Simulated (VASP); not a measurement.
# Run report: CaSe, geometry relaxation (part 1 of 5)

The run: geometry relaxation of CaSe (slab, 8 atoms in the cell). Method and program: Kohn-Sham DFT of a periodic cell, r2SCAN, VASP PAW PBE potentials, recommended, no spin polarisation (VASP 6.6.1).

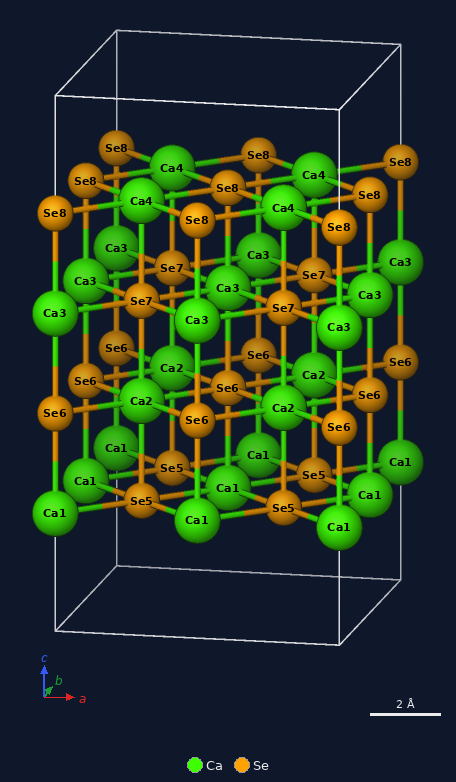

The structure as given in the input (ball-and-stick view of the 2 × 2 repeat of the cell, with the vacuum cut short, seen slightly off an axis; atoms are numbered from 1 in the order of the input). An atom can appear more than once, as a periodic image. Near neighbours in the periodic cell (some may lie outside the picture): Ca has 5 Se at 2.97 Å; Ca has 6 Se at 2.97 Å; Se has 5 Ca at 2.97 Å; Se has 6 Ca at 2.97 Å.

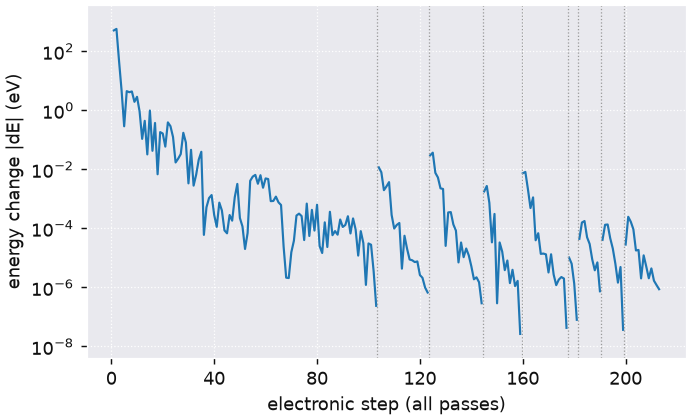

Convergence of the self-consistent field: energy change |dE| against the electronic step. Each stretch between dotted lines is the SCF of one geometry step of a relaxation. The 9 ionic steps take 4 to 103 electronic steps each. The density is held fixed in the first few steps, and dE rises again when its update begins.

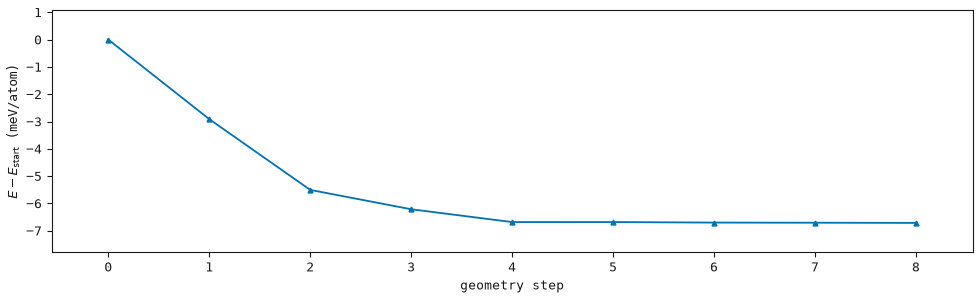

Progress of the relaxation, step by step (steps are counted from 0).

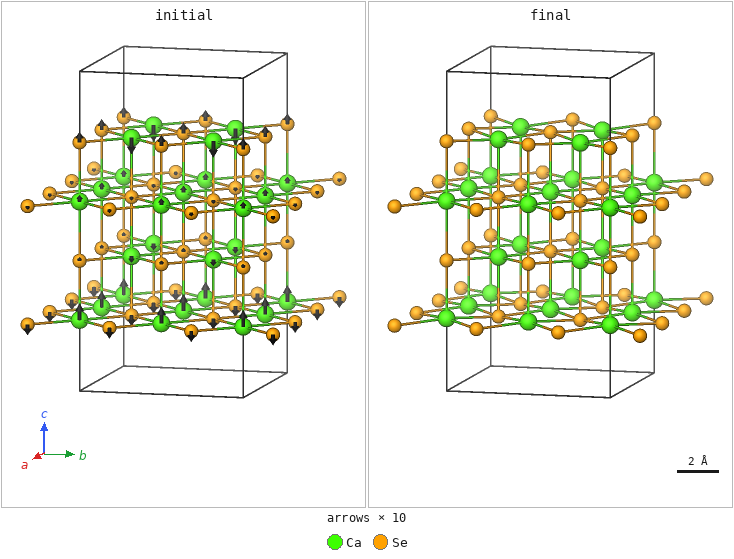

Before (left) and after (right) the relaxation, at one scale (ball-and-stick view of the 2 × 2 repeat of the cell, with the vacuum cut short, with bonded neighbours outside it, seen slightly off an axis). The black arrows give the displacements, magnified 10 times. The largest moves, 0.084 Å, are those of Ca1 and Ca4. Largest moves by element: Ca 0.084 Å, Se 0.055 Å. The lattice vectors keep their values. Among the contacts that change: Ca1–Se6 2.972 → 2.907 Å, Ca2–Se5 2.972 → 2.993 Å. Among the angles that change: Se8–Ca4–Se8 180.0° → 174.7°, Ca4–Se8–Ca4 180.0° → 174.7°, Se7–Ca4–Se8 90.0° → 92.7°. After 8 geometry steps the energy has fallen by 6.7 meV per atom. The largest force component goes from 0.42 to 0.0093 eV/Å. (Atoms are counted from 1 in the order of the input.)

The input and output of the run follow.

INCAR:
```
SYSTEM = CaSe
ALGO = Normal
DIPOL = 0.5 0.5 0.500
EDIFF = 1E-6
EDIFFG = -0.01
ENCUT = 520
IBRION = 2
IDIPOL = 3
ISIF = 2
ISMEAR = 0
KPAR = 2
LASPH = .TRUE.
LCHARG = .FALSE.
LDIPOL = .TRUE.
LMIXTAU = .TRUE.
LREAL = .FALSE.
LWAVE = .FALSE.
METAGGA = R2SCAN
NELM = 120
NSW = 90
PREC = Accurate
SIGMA = 0.03
```

KPOINTS:
```
k-points
0
G
  6 6 1
  0 0 0
```

POSCAR:
```
CaSe
1.0
    4.2029578100      0.0000000000      0.0000000000
    0.0000000000      4.2029578100      0.0000000000
    0.0000000000      0.0000000000     22.9158200000
Ca Se
4 4
Direct
    0.0000000000      0.0000000000      0.3054658300
    0.5000000000      0.5000000000      0.4351552800
    1.0000000000      1.0000000000      0.5648447200
    0.5000000000      0.5000000000      0.6945341700
    0.5000000000      0.5000000000      0.3054658300
    0.0000000000      1.0000000000      0.4351552800
    0.5000000000      0.5000000000      0.5648447200
    0.0000000000      1.0000000000      0.6945341700
```

Launch command:
```bash
cat potpaw_PBE.64/Ca_sv/POTCAR potpaw_PBE.64/Se/POTCAR > POTCAR
mpirun -np 2 vasp_std > vasp.out
```

OSZICAR:
```
N       E                     dE             d eps       ncg     rms          rms(c)
DAV:   1     0.510312788897E+03    0.51031E+03   -0.29884E+04   904   0.144E+03
DAV:   2    -0.627647849819E+02   -0.57308E+03   -0.56348E+03   956   0.388E+02
DAV:   3    -0.110703409652E+03   -0.47939E+02   -0.47664E+02  1080   0.871E+01
DAV:   4    -0.115351712073E+03   -0.46483E+01   -0.46355E+01  1376   0.262E+01
DAV:   5    -0.115640174044E+03   -0.28846E+00   -0.28837E+00  1224   0.544E+00    0.832E+00
DAV:   6    -0.111173967224E+03    0.44662E+01   -0.54296E+00   896   0.129E+01    0.579E+00
DAV:   7    -0.107059889819E+03    0.41141E+01   -0.15620E+00   896   0.832E+00    0.152E+00
DAV:   8    -0.111423735602E+03   -0.43638E+01   -0.23998E+00   896   0.799E+00    0.109E+00
DAV:   9    -0.109480797393E+03    0.19429E+01   -0.53759E-01  1032   0.438E+00    0.624E-01
DAV:  10    -0.106607926578E+03    0.28729E+01   -0.57485E-01   856   0.617E+00    0.325E-01
DAV:  11    -0.105696320562E+03    0.91161E+00   -0.28426E-01   826   0.473E+00    0.319E-01
DAV:  12    -0.105588253262E+03    0.10807E+00   -0.22612E-02  1120   0.101E+00    0.297E-01
DAV:  13    -0.105146590641E+03    0.44166E+00   -0.40520E-01   844   0.545E+00    0.218E-01
DAV:  14    -0.105114425431E+03    0.32165E-01   -0.45993E-02   808   0.192E+00    0.138E-01
DAV:  15    -0.104128346214E+03    0.98608E+00   -0.46970E-02   814   0.193E+00    0.896E-02
DAV:  16    -0.104085774507E+03    0.42572E-01   -0.60395E-02   784   0.210E+00    0.968E-02
DAV:  17    -0.103712041074E+03    0.37373E+00   -0.68735E-02   868   0.235E+00    0.109E-01
DAV:  18    -0.103705207603E+03    0.68335E-02   -0.27852E-03  1292   0.280E-01    0.131E-01
DAV:  19    -0.103522356726E+03    0.18285E+00   -0.71026E-03   832   0.804E-01    0.144E-01
DAV:  20    -0.103357890373E+03    0.16447E+00   -0.76578E-03   796   0.832E-01    0.225E-01
DAV:  21    -0.103298826773E+03    0.59064E-01   -0.17848E-02   814   0.125E+00    0.293E-01
DAV:  22    -0.102907878927E+03    0.39095E+00   -0.55254E-02   856   0.202E+00    0.910E-01
DAV:  23    -0.102616759773E+03    0.29112E+00   -0.22437E-02   820   0.120E+00    0.107E+00
DAV:  24    -0.102491973926E+03    0.12479E+00   -0.57672E-02   784   0.214E+00    0.844E-01
DAV:  25    -0.102509134443E+03   -0.17161E-01   -0.13071E-02   820   0.894E-01    0.650E-01
DAV:  26    -0.102486063264E+03    0.23071E-01   -0.50111E-03   820   0.501E-01    0.658E-01
DAV:  27    -0.102519045937E+03   -0.32983E-01   -0.34353E-03   856   0.426E-01    0.659E-01
DAV:  28    -0.102692219256E+03   -0.17317E+00   -0.61132E-02   772   0.171E+00    0.560E-01
DAV:  29    -0.102773505275E+03   -0.81286E-01   -0.22380E-02   820   0.959E-01    0.344E-01
DAV:  30    -0.102776862801E+03   -0.33575E-02   -0.10331E-03   910   0.201E-01    0.372E-01
DAV:  31    -0.102822880200E+03   -0.46017E-01   -0.83280E-03   772   0.735E-01    0.463E-01
DAV:  32    -0.102825697868E+03   -0.28177E-02   -0.14991E-04   944   0.936E-02    0.459E-01
DAV:  33    -0.102819058188E+03    0.66397E-02   -0.15995E-04   832   0.112E-01    0.457E-01
DAV:  34    -0.102840466071E+03   -0.21408E-01   -0.21803E-02   778   0.105E+00    0.481E-01
DAV:  35    -0.102879872755E+03   -0.39407E-01   -0.25426E-02   766   0.128E+00    0.496E-01
DAV:  36    -0.102879933135E+03   -0.60380E-04   -0.51977E-04  1048   0.118E-01    0.500E-01
DAV:  37    -0.102879412578E+03    0.52056E-03   -0.99286E-05   898   0.658E-02    0.509E-01
DAV:  38    -0.102878347021E+03    0.10656E-02   -0.14212E-03   790   0.252E-01    0.337E-01
DAV:  39    -0.102879696132E+03   -0.13491E-02   -0.10619E-03   828   0.216E-01    0.248E-01
DAV:  40    -0.102879408617E+03    0.28751E-03   -0.26823E-04  1042   0.765E-02    0.239E-01
DAV:  41    -0.102879521715E+03   -0.11310E-03   -0.29178E-04   784   0.128E-01    0.242E-01
DAV:  42    -0.102880269474E+03   -0.74776E-03   -0.16634E-03   786   0.189E-01    0.180E-01
DAV:  43    -0.102879864065E+03    0.40541E-03   -0.55010E-04   772   0.148E-01    0.170E-01
DAV:  44    -0.102879778340E+03    0.85724E-04   -0.41795E-05   898   0.383E-02    0.158E-01
DAV:  45    -0.102879846585E+03   -0.68245E-04   -0.18252E-03   886   0.217E-01    0.187E-01
DAV:  46    -0.102880130807E+03   -0.28422E-03   -0.66898E-04  1034   0.107E-01    0.262E-01
DAV:  47    -0.102880313888E+03   -0.18308E-03   -0.33448E-04   844   0.117E-01    0.313E-01
DAV:  48    -0.102879177038E+03    0.11368E-02   -0.22488E-04   802   0.112E-01    0.287E-01
DAV:  49    -0.102875961906E+03    0.32151E-02   -0.77974E-04   782   0.143E-01    0.230E-01
DAV:  50    -0.102876187264E+03   -0.22536E-03   -0.12004E-04   888   0.439E-02    0.222E-01
DAV:  51    -0.102876070560E+03    0.11670E-03   -0.17201E-04   876   0.955E-02    0.258E-01
DAV:  52    -0.102876090685E+03   -0.20125E-04   -0.58273E-05   792   0.291E-02    0.268E-01
DAV:  53    -0.102876020589E+03    0.70096E-04   -0.93721E-06   738   0.199E-02    0.265E-01
DAV:  54    -0.102871925578E+03    0.40950E-02   -0.39228E-04   766   0.132E-01    0.229E-01
DAV:  55    -0.102866228346E+03    0.56972E-02   -0.11488E-03   820   0.212E-01    0.145E-01
DAV:  56    -0.102859734614E+03    0.64937E-02   -0.11244E-03   964   0.184E-01    0.757E-02
DAV:  57    -0.102862990324E+03   -0.32557E-02   -0.30817E-04   778   0.901E-02    0.654E-02
DAV:  58    -0.102869336730E+03   -0.63464E-02   -0.52372E-04   760   0.162E-01    0.303E-02
DAV:  59    -0.102866949687E+03    0.23870E-02   -0.21393E-04   920   0.985E-02    0.451E-02
DAV:  60    -0.102871886259E+03   -0.49366E-02   -0.35040E-04   766   0.138E-01    0.472E-02
DAV:  61    -0.102876588804E+03   -0.47025E-02   -0.61757E-04   790   0.165E-01    0.153E-02
DAV:  62    -0.102877426723E+03   -0.83792E-03   -0.10229E-04  1018   0.505E-02    0.277E-02
DAV:  63    -0.102878279769E+03   -0.85305E-03   -0.38523E-05   772   0.392E-02    0.310E-02
DAV:  64    -0.102879474438E+03   -0.11947E-02   -0.11319E-04   784   0.612E-02    0.425E-02
DAV:  65    -0.102880239749E+03   -0.76531E-03   -0.90936E-05   862   0.639E-02    0.473E-02
DAV:  66    -0.102880861175E+03   -0.62143E-03   -0.19968E-04   796   0.787E-02    0.516E-02
DAV:  67    -0.102880885433E+03   -0.24258E-04   -0.10666E-05   730   0.177E-02    0.513E-02
DAV:  68    -0.102880887577E+03   -0.21443E-05   -0.10371E-06   566   0.770E-03    0.529E-02
DAV:  69    -0.102880885496E+03    0.20816E-05   -0.54495E-07   466   0.516E-03    0.531E-02
DAV:  70    -0.102880869855E+03    0.15641E-04   -0.40398E-06   630   0.125E-02    0.526E-02
DAV:  71    -0.102880831642E+03    0.38213E-04   -0.96273E-06   642   0.165E-02    0.468E-02
DAV:  72    -0.102880559166E+03    0.27248E-03   -0.71676E-05   796   0.453E-02    0.338E-02
DAV:  73    -0.102880875819E+03   -0.31665E-03   -0.14944E-04   784   0.651E-02    0.400E-02
DAV:  74    -0.102880614043E+03    0.26178E-03   -0.23548E-04   772   0.792E-02    0.423E-02
DAV:  75    -0.102880654371E+03   -0.40329E-04   -0.15052E-05   684   0.272E-02    0.416E-02
DAV:  76    -0.102879961535E+03    0.69284E-03   -0.68628E-04   760   0.152E-01    0.468E-02
DAV:  77    -0.102880016906E+03   -0.55371E-04   -0.12001E-04   688   0.757E-02    0.500E-02
DAV:  78    -0.102879591976E+03    0.42493E-03   -0.17425E-05   724   0.256E-02    0.507E-02
DAV:  79    -0.102879676460E+03   -0.84484E-04   -0.81566E-05   680   0.685E-02    0.496E-02
DAV:  80    -0.102880311120E+03   -0.63466E-03   -0.34523E-04   760   0.127E-01    0.455E-02
DAV:  81    -0.102880285807E+03    0.25313E-04   -0.14852E-03   796   0.182E-01    0.121E-02
DAV:  82    -0.102880271121E+03    0.14686E-04   -0.77183E-05   714   0.323E-02    0.179E-02
DAV:  83    -0.102880110548E+03    0.16057E-03   -0.11114E-05   708   0.201E-02    0.177E-02
DAV:  84    -0.102880134010E+03   -0.23462E-04   -0.19844E-06   638   0.104E-02    0.192E-02
DAV:  85    -0.102880499805E+03   -0.36580E-03   -0.34598E-05   800   0.353E-02    0.185E-02
DAV:  86    -0.102880440821E+03    0.58984E-04   -0.19886E-06   604   0.997E-03    0.195E-02
DAV:  87    -0.102880521995E+03   -0.81174E-04   -0.23252E-06   630   0.885E-03    0.193E-02
DAV:  88    -0.102880583362E+03   -0.61367E-04   -0.18969E-06   666   0.842E-03    0.196E-02
DAV:  89    -0.102880783798E+03   -0.20044E-03   -0.25645E-05   698   0.296E-02    0.207E-02
DAV:  90    -0.102880671518E+03    0.11228E-03   -0.10178E-05   612   0.164E-02    0.205E-02
DAV:  91    -0.102880802632E+03   -0.13111E-03   -0.16114E-05   612   0.197E-02    0.170E-02
DAV:  92    -0.102880543634E+03    0.25900E-03   -0.43549E-05   692   0.351E-02    0.169E-02
DAV:  93    -0.102880476057E+03    0.67577E-04   -0.24826E-06   714   0.102E-02    0.182E-02
DAV:  94    -0.102880694323E+03   -0.21827E-03   -0.22116E-05   698   0.268E-02    0.179E-02
DAV:  95    -0.102880786871E+03   -0.92548E-04   -0.82340E-06   660   0.165E-02    0.176E-02
DAV:  96    -0.102880774862E+03    0.12009E-04   -0.25869E-06   672   0.121E-02    0.179E-02
DAV:  97    -0.102880855608E+03   -0.80746E-04   -0.12728E-05   648   0.195E-02    0.174E-02
DAV:  98    -0.102880887615E+03   -0.32008E-04   -0.59737E-06   702   0.144E-02    0.177E-02
DAV:  99    -0.102880886395E+03    0.12200E-05   -0.71365E-06   600   0.171E-02    0.185E-02
DAV: 100    -0.102880855442E+03    0.30954E-04   -0.32026E-05   668   0.340E-02    0.172E-02
DAV: 101    -0.102880883471E+03   -0.28029E-04   -0.39599E-05   728   0.357E-02    0.172E-02
DAV: 102    -0.102880887055E+03   -0.35845E-05   -0.68928E-07   548   0.553E-03    0.168E-02
DAV: 103    -0.102880886817E+03    0.23840E-06   -0.18028E-07   482   0.292E-03
   1 F= -.10288089E+03 E0= -.10288089E+03  d E =-.102881E+03
       N       E                     dE             d eps       ncg     rms          rms(c)
DAV:   1    -0.102892589273E+03   -0.11702E-01   -0.31502E+00   760   0.911E+00    0.595E-01
DAV:   2    -0.102900568486E+03   -0.79792E-02   -0.13846E-01   760   0.200E+00    0.253E-01
DAV:   3    -0.102902544085E+03   -0.19756E-02   -0.81168E-03   904   0.498E-01    0.146E-01
DAV:   4    -0.102899892208E+03    0.26519E-02   -0.62177E-03   790   0.413E-01    0.343E-02
DAV:   5    -0.102903595523E+03   -0.37033E-02   -0.46515E-03   790   0.355E-01    0.167E-02
DAV:   6    -0.102903880831E+03   -0.28531E-03   -0.28275E-04   950   0.932E-02    0.169E-02
DAV:   7    -0.102903781754E+03    0.99077E-04   -0.12420E-04   802   0.709E-02    0.104E-02
DAV:   8    -0.102903913109E+03   -0.13136E-03   -0.20758E-04   808   0.100E-01    0.912E-03
DAV:   9    -0.102904065819E+03   -0.15271E-03   -0.51906E-05   802   0.472E-02    0.823E-03
DAV:  10    -0.102904070150E+03   -0.43310E-05   -0.34819E-06   788   0.115E-02    0.541E-03
DAV:  11    -0.102904126537E+03   -0.56386E-04   -0.14889E-05   666   0.216E-02    0.387E-03
DAV:  12    -0.102904147096E+03   -0.20560E-04   -0.10092E-05   664   0.196E-02    0.371E-03
DAV:  13    -0.102904155948E+03   -0.88514E-05   -0.26835E-06   634   0.106E-02    0.269E-03
DAV:  14    -0.102904164284E+03   -0.83361E-05   -0.79044E-06   624   0.158E-02    0.980E-04
DAV:  15    -0.102904171529E+03   -0.72454E-05   -0.67007E-06   716   0.184E-02    0.134E-03
DAV:  16    -0.102904179146E+03   -0.76166E-05   -0.20021E-06   588   0.109E-02    0.508E-04
DAV:  17    -0.102904181777E+03   -0.26312E-05   -0.16537E-06   660   0.750E-03    0.321E-04
DAV:  18    -0.102904183891E+03   -0.21138E-05   -0.30203E-06   604   0.107E-02    0.261E-04
DAV:  19    -0.102904184891E+03   -0.10004E-05   -0.13176E-06   556   0.739E-03    0.249E-04
DAV:  20    -0.102904184218E+03    0.67342E-06   -0.58863E-07   476   0.557E-03
   2 F= -.10290418E+03 E0= -.10290418E+03  d E =-.232974E-01
       N       E                     dE             d eps       ncg     rms          rms(c)
DAV:   1    -0.102874220918E+03    0.29964E-01   -0.15729E+01   760   0.204E+01    0.132E+00
DAV:   2    -0.102911040356E+03   -0.36819E-01   -0.67008E-01   768   0.440E+00    0.569E-01
DAV:   3    -0.102918676783E+03   -0.76364E-02   -0.38753E-02   944   0.108E+00    0.326E-01
DAV:   4    -0.102923998624E+03   -0.53218E-02   -0.13897E-02   808   0.769E-01    0.801E-02
DAV:   5    -0.102921715278E+03    0.22833E-02   -0.11495E-02   778   0.674E-01    0.353E-02
DAV:   6    -0.102923882443E+03   -0.21672E-02   -0.14594E-03   904   0.256E-01    0.309E-02
DAV:   7    -0.102923908019E+03   -0.25577E-04   -0.60042E-04   778   0.154E-01    0.153E-02
DAV:   8    -0.102924256169E+03   -0.34815E-03   -0.62394E-04   802   0.172E-01    0.114E-02
DAV:   9    -0.102924613280E+03   -0.35711E-03   -0.11598E-04   822   0.681E-02    0.101E-02
DAV:  10    -0.102924749536E+03   -0.13626E-03   -0.17294E-04   786   0.628E-02    0.665E-03
DAV:  11    -0.102924833785E+03   -0.84248E-04   -0.68626E-05   820   0.448E-02    0.708E-03
DAV:  12    -0.102924840834E+03   -0.70494E-05   -0.16490E-05   776   0.266E-02    0.264E-03
DAV:  13    -0.102924874177E+03   -0.33343E-04   -0.24769E-05   832   0.322E-02    0.218E-03
DAV:  14    -0.102924884782E+03   -0.10605E-04   -0.12810E-05   716   0.252E-02    0.176E-03
DAV:  15    -0.102924905639E+03   -0.20857E-04   -0.97952E-06   740   0.233E-02    0.635E-04
DAV:  16    -0.102924917810E+03   -0.12171E-04   -0.63665E-06   644   0.183E-02    0.728E-04
DAV:  17    -0.102924922999E+03   -0.51890E-05   -0.13476E-06   524   0.906E-03    0.428E-04
DAV:  18    -0.102924921110E+03    0.18898E-05   -0.19288E-06   586   0.956E-03    0.305E-04
DAV:  19    -0.102924923315E+03   -0.22057E-05   -0.14384E-06   536   0.941E-03    0.431E-04
DAV:  20    -0.102924924810E+03   -0.14943E-05   -0.78519E-07   520   0.688E-03    0.240E-04
DAV:  21    -0.102924925101E+03   -0.29158E-06   -0.32783E-07   460   0.405E-03
   3 F= -.10292493E+03 E0= -.10292493E+03  d E =-.440383E-01
       N       E                     dE             d eps       ncg     rms          rms(c)
DAV:   1    -0.102926716979E+03   -0.17922E-02   -0.12556E+00   760   0.668E+00    0.364E-01
DAV:   2    -0.102929453347E+03   -0.27364E-02   -0.50470E-02   778   0.142E+00    0.159E-01
DAV:   3    -0.102930184471E+03   -0.73112E-03   -0.23034E-03  1004   0.302E-01    0.903E-02
DAV:   4    -0.102930218172E+03   -0.33701E-04   -0.87853E-04   784   0.166E-01    0.227E-02
```

Cost: the r2SCAN relaxation behind this (8 atoms in its input) took 43 min of wall time on 2 MPI ranks of Intel Xeon 6975P-C (Granite Rapids). The host was shared with other jobs, which can slow a run.
